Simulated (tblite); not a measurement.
C₂B₂F₁₂K₃ (charge +1): geometry relaxation

C₂B₂F₁₂K₃, charge +1, computed with GFN2-xTB geometry optimisation, gas phase (tblite 0.8.0).

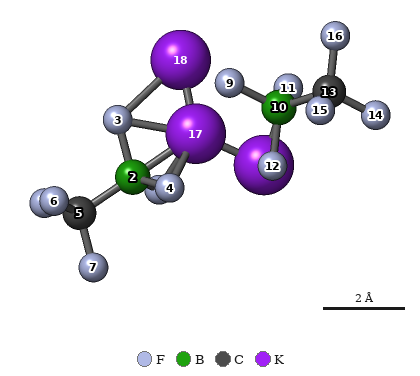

**Figure 1.** The input geometry (ball-and-stick view, seen at a tilt; atoms are numbered from 1 in the order of the input). Sticks mark near contacts. Bond lengths as drawn: B–C 1.60 to 1.61 Å, B–F 1.45 to 1.46 Å, B–K 1.90 Å, C–F 1.38 to 1.39 Å, F–K 1.94 to 2.23 Å and K–K 1.90 Å.

### Summary

```tsv
quantity	value
outcome	converged
total energy	−1750.0164 eV
HOMO	−14.74 eV
LUMO	−12.18 eV
point group	C1
hardware	1 CPU thread, shared host
wall time	3.2 s
peak memory	0.18 GiB
```

### Input file
```
{"job": {"kind": "relax", "xc": "GFN2-xTB", "basis": "xTB"}, "charge": 1, "multiplicity": 1}
F      0.834400     0.048400    -1.782400
B      1.693100     0.496000    -0.706200
F      1.862000    -0.590900     0.261100
F      1.087000     1.640600    -0.041500
C      3.125800     0.908400    -1.285700
F      3.946500     1.329900    -0.263900
F      2.973800     1.939300    -2.203800
F      3.707800    -0.173900    -1.918300
F     -0.537100     0.685500     2.402500
B     -1.746300     1.072800     1.683800
F     -2.328100    -0.105200     1.054800
F     -1.398300     2.038700     0.652100
C     -2.801000     1.723500     2.704300
F     -3.938800     2.088800     2.011600
F     -2.246000     2.846600     3.293400
F     -3.129600     0.804200     3.684100
K      0.000400     0.001900     0.000900
K      0.022700    -1.646100     0.953400
K     -1.611600     0.695100    -0.728200
```

The first line tells a small driver script what to run in tblite; the rest is the geometry in Å.

Launched with:
```bash
OMP_NUM_THREADS=1 python <driver script> task.json out
```

### The program's output
```
step      E/eV     max force
  0   -1681.50210   98.935
  1   -1716.66899   41.861
  2   -1727.79207   29.897
  3   -1736.64536   16.709
  4   -1742.30956    8.611
  5   -1745.02173    4.559
  6   -1745.87744    4.570
  7   -1746.61169    3.417
  8   -1747.20809    1.746
  9   -1747.47121    0.793
 10   -1747.60644    0.618
 11   -1747.68991    0.610
 12   -1747.76561    0.656
 13   -1747.84522    0.654
 14   -1747.91938    0.500
 15   -1747.97861    0.490
 16   -1748.02182    0.583
 17   -1748.06398    0.600
 18   -1748.12078    0.562
 19   -1748.20090    0.700
 20   -1748.26600    0.551
 21   -1748.32669    0.560
 22   -1748.38632    0.574
 23   -1748.45224    0.568
 24   -1748.50916    0.586
 25   -1748.56908    0.418
 26   -1748.61675    0.711
 27   -1748.65818    0.758
 28   -1748.70710    0.607
 29   -1748.77328    0.543
 30   -1748.80912    0.696
 31   -1748.85983    0.558
 32   -1748.90599    0.589
 33   -1748.94754    0.596
 34   -1748.98971    0.577
 35   -1749.03548    0.674
 36   -1749.07228    0.967
 37   -1749.10493    0.860
 38   -1749.13652    0.594
 39   -1749.15419    0.474
 40   -1749.17127    0.349
 41   -1749.18771    0.320
 42   -1749.20455    0.352
 43   -1749.23248    0.611
 44   -1749.28261    0.842
 45   -1749.34621    0.902
 46   -1749.40313    0.831
 47   -1749.45537    0.487
 48   -1749.49602    0.393
 49   -1749.52332    0.557
 50   -1749.54841    0.469
 51   -1749.56471    0.239
 52   -1749.57360    0.242
 53   -1749.58439    0.320
 54   -1749.59719    0.363
 55   -1749.60920    0.249
 56   -1749.62082    0.267
 57   -1749.63598    0.312
 58   -1749.65458    0.379
 59   -1749.67214    0.328
 60   -1749.68544    0.295
 61   -1749.69507    0.201
 62   -1749.70239    0.189
 63   -1749.70758    0.162
 64   -1749.71169    0.154
 65   -1749.71637    0.188
 66   -1749.72459    0.239
 67   -1749.73414    0.222
 68   -1749.74345    0.221
 69   -1749.75203    0.187
 70   -1749.75964    0.202
 71   -1749.76537    0.190
 72   -1749.76909    0.114
 73   -1749.77162    0.116
 74   -1749.77401    0.134
 75   -1749.77706    0.129
 76   -1749.78074    0.122
 77   -1749.78495    0.153
 78   -1749.78944    0.150
 79   -1749.79394    0.155
 80   -1749.79758    0.138
 81   -1749.79909    0.118
 82   -1749.80241    0.094
 83   -1749.80360    0.092
 84   -1749.80587    0.094
 85   -1749.80740    0.096
 86   -1749.80907    0.084
 87   -1749.81060    0.086
 88   -1749.81235    0.082
 89   -1749.81402    0.093
 90   -1749.81553    0.093
 91   -1749.81696    0.092
 92   -1749.81844    0.095
 93   -1749.81989    0.096
 94   -1749.82122    0.095
 95   -1749.82259    0.090
 96   -1749.82444    0.102
 97   -1749.82736    0.132
 98   -1749.83160    0.158
 99   -1749.83676    0.199
100   -1749.84243    0.184
101   -1749.84798    0.174
102   -1749.85331    0.168
103   -1749.85844    0.161
104   -1749.86298    0.156
105   -1749.86777    0.182
106   -1749.87395    0.213
107   -1749.88156    0.191
108   -1749.88819    0.173
109   -1749.89152    0.127
110   -1749.89243    0.123
111   -1749.89411    0.073
112   -1749.89548    0.066
113   -1749.89745    0.109
114   -1749.89950    0.129
115   -1749.90264    0.163
116   -1749.90645    0.223
117   -1749.91124    0.223
118   -1749.91553    0.138
119   -1749.91831    0.118
120   -1749.92107    0.156
121   -1749.92536    0.227
122   -1749.93004    0.210
123   -1749.93394    0.142
124   -1749.93689    0.138
125   -1749.93911    0.129
126   -1749.94174    0.215
127   -1749.94548    0.218
128   -1749.95093    0.119
129   -1749.95330    0.095
130   -1749.95492    0.069
131   -1749.95570    0.069
132   -1749.95628    0.068
133   -1749.95678    0.066
134   -1749.95734    0.063
135   -1749.95837    0.065
136   -1749.95890    0.060
137   -1749.95990    0.076
138   -1749.96055    0.060
139   -1749.96107    0.039
140   -1749.96135    0.035
141   -1749.96159    0.034
142   -1749.96183    0.043
143   -1749.96211    0.047
144   -1749.96241    0.061
145   -1749.96279    0.057
146   -1749.96324    0.052
147   -1749.96366    0.046
148   -1749.96400    0.039
149   -1749.96426    0.040
150   -1749.96451    0.045
151   -1749.96481    0.052
152   -1749.96517    0.052
153   -1749.96558    0.043
154   -1749.96599    0.048
155   -1749.96641    0.048
156   -1749.96686    0.052
157   -1749.96743    0.058
158   -1749.96813    0.067
159   -1749.96898    0.059
160   -1749.96983    0.068
161   -1749.97060    0.067
162   -1749.97109    0.062
163   -1749.97143    0.059
164   -1749.97168    0.057
165   -1749.97210    0.061
166   -1749.97270    0.099
167   -1749.97381    0.131
168   -1749.97536    0.127
169   -1749.97704    0.091
170   -1749.97818    0.058
171   -1749.97869    0.056
172   -1749.97913    0.080
173   -1749.97971    0.059
174   -1749.98082    0.050
175   -1749.98134    0.059
176   -1749.98219    0.058
177   -1749.98305    0.062
178   -1749.98434    0.065
179   -1749.98591    0.117
180   -1749.98738    0.152
181   -1749.98917    0.144
182   -1749.99094    0.098
183   -1749.99329    0.083
184   -1749.99463    0.096
185   -1749.99763    0.122
186   -1749.99965    0.097
187   -1750.00105    0.097
188   -1750.00239    0.096
189   -1750.00386    0.090
190   -1750.00719    0.095
191   -1750.00901    0.062
192   -1750.01006    0.063
193   -1750.01054    0.059
194   -1750.01092    0.047
195   -1750.01125    0.042
196   -1750.01151    0.041
197   -1750.01181    0.035
198   -1750.01214    0.038
199   -1750.01251    0.042
200   -1750.01292    0.046
201   -1750.01336    0.040
202   -1750.01369    0.031
203   -1750.01391    0.028
204   -1750.01408    0.025
205   -1750.01426    0.026
206   -1750.01444    0.026
207   -1750.01460    0.024
208   -1750.01473    0.026
209   -1750.01486    0.031
210   -1750.01505    0.037
211   -1750.01531    0.038
212   -1750.01557    0.033
213   -1750.01575    0.028
214   -1750.01589    0.025
215   -1750.01603    0.024
216   -1750.01617    0.029
217   -1750.01628    0.029
218   -1750.01635    0.025
219   -1750.01641    0.020
```

### Trajectory as extended XYZ (Å, eV, eV/Å), 6 of the 24 frames kept, from step=0 to step=219
```
19
Properties=species:S:1:pos:R:3:forces:R:3 step=0 energy=-1681.50210
F     0.8344    0.0484   -1.7824    0.1400   0.0730   0.3520
B     1.6931    0.4960   -0.7062    9.6890   3.5110  -3.6420
F     1.8620   -0.5909    0.2611   -0.1390   0.2040  -0.4530
F     1.0870    1.6406   -0.0415    0.7690  -0.8610  -0.7300
C     3.1258    0.9084   -1.2857    0.9010   0.4910  -0.4160
F     3.9465    1.3299   -0.2639   -0.4790  -0.3880  -1.4050
F     2.9738    1.9393   -2.2038    0.6520  -1.1870   0.9410
F     3.7078   -0.1739   -1.9183   -0.1920   1.3300   0.5160
F    -0.5371    0.6855    2.4025   -1.0410  -0.2320  -1.5180
B    -1.7463    1.0728    1.6838    0.8390   0.7720   1.2430
F    -2.3281   -0.1052    1.0548    1.0850   0.2080  -0.1280
F    -1.3983    2.0387    0.6521   -0.1270  -0.6920   1.3330
C    -2.8010    1.7235    2.7043   -0.1990   0.5990   0.7650
F    -3.9388    2.0888    2.0116    0.7660  -0.2040   1.0460
F    -2.2460    2.8466    3.2934   -1.1890  -1.3110  -0.4480
F    -3.1296    0.8042    3.6841   -0.0380   1.2930  -0.8590
K     0.0004    0.0019    0.0009   70.0780  44.8500  -5.9200
K     0.0227   -1.6461    0.9534    1.7490 -84.1820  49.0580
K    -1.6116    0.6951   -0.7282  -83.2640  35.7280 -39.7350
19
Properties=species:S:1:pos:R:3:forces:R:3 step=5 energy=-1745.02173
F     0.9280    0.0857   -1.7220   -0.3640   0.0810   0.1630
B     1.8730    0.5556   -0.8064   -0.9310  -0.3350   0.7790
F     1.9195   -0.5440    0.1795   -0.3480   0.5210  -0.1840
F     1.3204    1.6933   -0.1615    0.3090  -0.2160  -0.3240
C     3.2650    0.9461   -1.3492    0.2000  -0.1580  -0.1990
F     4.0340    1.3518   -0.3151    0.4690   0.0350  -0.7830
F     3.0759    1.9528   -2.2329    0.9840  -0.1640  -0.0200
F     3.8046   -0.1353   -1.9540    0.8380   0.6090  -0.2200
F    -0.5725    0.6603    2.3283   -0.1760   0.0040   1.4930
B    -1.7310    1.1117    1.7324   -1.0970   0.0480   0.2900
F    -2.2490   -0.0828    1.0245    0.2290   0.0730  -0.2360
F    -1.4017    1.9582    0.6775   -0.2770   0.1920  -0.3340
C    -2.7923    1.7290    2.7140   -0.4420   0.2650   0.4270
F    -3.9247    2.0879    2.0652   -0.2480   0.0770  -0.0190
F    -2.3112    2.8208    3.3036   -0.1370   0.3210   0.3150
F    -3.1532    0.8623    3.6699   -0.2410  -0.0720   0.3110
K    -0.0285    0.4021    0.5048    4.2180   1.6240  -0.5990
K    -0.1072   -2.4336    1.2462    0.1230  -3.6770   1.0540
K    -2.4323    0.7816   -1.1327   -3.1070   0.7740  -1.9140
19
Properties=species:S:1:pos:R:3:forces:R:3 step=26 energy=-1748.61675
F     1.1923    0.1310   -1.9720   -0.0910  -0.0350  -0.0020
B     2.1077    0.6061   -1.0558   -0.6390   0.2800  -0.1360
F     2.1314   -0.3229    0.0020    0.0610  -0.2160   0.3550
F     1.5801    1.7808   -0.4875   -0.1390   0.1710   0.0220
C     3.6042    0.9130   -1.6565    0.0390  -0.1280   0.0630
F     4.4390    1.2661   -0.6454    0.0360  -0.0510  -0.0770
F     3.6844    1.8925   -2.5682   -0.0700  -0.0990   0.1040
F     4.1135   -0.1947   -2.2181    0.3080  -0.0320  -0.0680
F    -1.0097    0.4241    2.6824    0.1070  -0.1900  -0.1660
B    -2.0669    0.9543    1.9380    0.3360   0.0760   0.0840
F    -2.6917   -0.0813    1.2110    0.1070  -0.1190  -0.0300
F    -1.4694    1.7827    0.9615   -0.0090   0.0220  -0.0260
C    -3.1816    1.7565    2.8532    0.0330  -0.1470  -0.1100
F    -4.2221    2.0654    2.0129   -0.0330   0.1170   0.3510
F    -2.7904    2.8992    3.4409    0.0430   0.0180  -0.3390
F    -3.6714    1.0028    3.8514   -0.2260  -0.0530  -0.1840
K     0.9738    1.2960    1.5164    0.0350   0.3470   0.0390
K    -0.0929   -3.3479    1.2821   -0.0090  -0.0650  -0.0540
K    -3.1136    0.9796   -1.3764    0.1130   0.1040   0.1760
19
Properties=species:S:1:pos:R:3:forces:R:3 step=120 energy=-1749.92107
F     0.7787   -0.3579   -1.2072    0.0210   0.0250  -0.0610
B     1.6368    0.6130   -0.6952   -0.0030   0.0390   0.0070
F     1.7536    0.3156    0.7105   -0.0330  -0.0180  -0.0070
F     1.0702    1.8746   -0.7857   -0.0010   0.0220  -0.0020
C     3.1655    0.5531   -1.3240   -0.0590   0.0170   0.0230
F     4.0337    1.2309   -0.5211    0.0100  -0.0670  -0.0110
F     3.3224    1.0666   -2.5455    0.0030  -0.0800  -0.0210
F     3.6286   -0.7260   -1.3634    0.0710   0.0790  -0.0270
F    -1.0324   -0.3117    2.1789    0.0180  -0.0810  -0.0320
B    -1.6610    0.7641    1.6113    0.0570   0.0260   0.0110
F    -2.1854    0.3806    0.3431   -0.0490   0.0550   0.0210
F    -0.7245    1.7899    1.3986    0.1320   0.0620  -0.0550
C    -2.8934    1.4185    2.5141   -0.0100  -0.0190   0.0300
F    -3.7326    2.1551    1.6758   -0.0120   0.0690   0.0160
F    -2.4682    2.2962    3.4300   -0.0730  -0.0130   0.0190
F    -3.7160    0.5598    3.1226   -0.0330  -0.0210   0.0390
K     1.4314    2.5236    1.3334   -0.0570   0.0150   0.0260
K     1.0122   -1.8839    0.3651    0.0190  -0.0740   0.0690
K    -3.9027    1.5415   -0.4694   -0.0040  -0.0360  -0.0440
19
Properties=species:S:1:pos:R:3:forces:R:3 step=196 energy=-1750.01151
F     0.8757   -0.5287   -1.0540   -0.0030   0.0060  -0.0160
B     1.6967    0.5294   -0.6873    0.0030   0.0010  -0.0260
F     1.7926    0.4645    0.7527   -0.0010   0.0020   0.0120
F     1.0953    1.7514   -0.9656   -0.0090   0.0120   0.0100
C     3.2296    0.4244   -1.2960   -0.0070  -0.0040   0.0150
F     3.9990    1.4518   -0.8358    0.0160  -0.0020   0.0240
F     3.3378    0.4475   -2.6262   -0.0190  -0.0050  -0.0060
F     3.8564   -0.7050   -0.8778   -0.0220   0.0020   0.0210
F    -1.0099   -0.2225    1.5010    0.0130  -0.0200  -0.0070
B    -1.6121    1.0284    1.4180   -0.0120   0.0180  -0.0110
F    -2.2221    1.1672    0.1446   -0.0070  -0.0190  -0.0360
F    -0.6469    2.0237    1.5591    0.0170   0.0200   0.0080
C    -2.8509    1.2061    2.5245    0.0090   0.0030  -0.0050
F    -3.7250    2.1946    2.0885    0.0140  -0.0080  -0.0060
F    -2.5145    1.5443    3.7646    0.0050   0.0180   0.0310
F    -3.6372    0.1094    2.6126   -0.0060  -0.0260   0.0060
K     1.4751    2.7575    0.9936   -0.0040  -0.0060  -0.0150
K     0.7465   -1.6093    0.8703    0.0100   0.0030  -0.0040
K    -4.3694    1.7687   -0.1147    0.0020   0.0060   0.0060
19
Properties=species:S:1:pos:R:3:forces:R:3 step=219 energy=-1750.01641
F     0.8227   -0.4726   -1.0815   -0.0070   0.0100   0.0000
B     1.6568    0.5664   -0.6918    0.0100   0.0040   0.0080
F     1.7378    0.4869    0.7481   -0.0090  -0.0020   0.0090
F     1.0876    1.8036   -0.9685   -0.0060   0.0020  -0.0030
C     3.1988    0.4254   -1.2647    0.0080  -0.0010  -0.0070
F     3.9934    1.4071   -0.7513    0.0140  -0.0050   0.0030
F     3.3460    0.4812   -2.5899    0.0050  -0.0120   0.0000
F     3.7688   -0.7404   -0.8593   -0.0080   0.0100  -0.0080
F    -0.9763   -0.2525    1.5150   -0.0110   0.0160   0.0030
B    -1.5919    0.9897    1.4052    0.0040  -0.0050   0.0050
F    -2.2109    1.0854    0.1314   -0.0020   0.0000  -0.0050
F    -0.6406    2.0048    1.5166   -0.0040  -0.0080  -0.0080
C    -2.8157    1.2018    2.5224    0.0010  -0.0020   0.0020
F    -3.6959    2.1695    2.0504   -0.0120   0.0010   0.0010
F    -2.4550    1.6091    3.7364   -0.0020   0.0000  -0.0030
F    -3.5991    0.1137    2.6846    0.0160  -0.0010  -0.0100
K     1.4566    2.7849    1.0014    0.0020  -0.0030  -0.0020
K     0.7594   -1.6197    0.8184    0.0040  -0.0030   0.0000
K    -4.3256    1.7593   -0.1510    0.0000  -0.0020   0.0120
```

Hardware used: one thread of Arm Neoverse V1. The machine was shared with other jobs.
